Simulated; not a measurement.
# Structure: 1T-SnSe₂ bilayer

1T-SnSe₂ bilayer; a = 3.828 Å in the plane. Cell and atoms were relaxed with PBE with D3(BJ) dispersion.

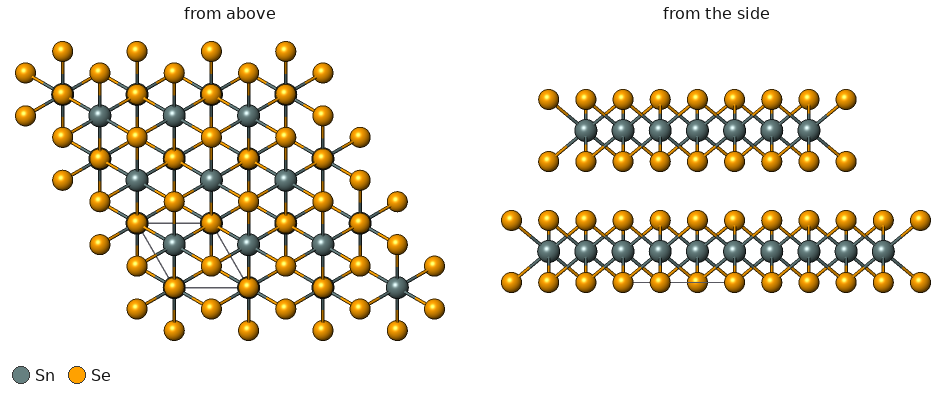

Two layers lie on one another. The gap between them, from the highest nuclei of one to the lowest of the next, measures 3.03 Å, and no bonds cross it. The closest atoms on its two sides are 3.75 Å apart. Around each Sn lie six Se, at the corners of an octahedron, 2.73 Å away. Seen from above, the upper and lower neighbours of Sn show at different places, turned by about 60°, which tells the octahedron from a prism.

Measured cost: 63 s on 4 threads of Intel Xeon 6975P-C (Granite Rapids), shared host (cell relaxation, PBE-D3(BJ), SnSe2, 6 atoms, k-mesh 12×12×1, cutoff 420 eV).
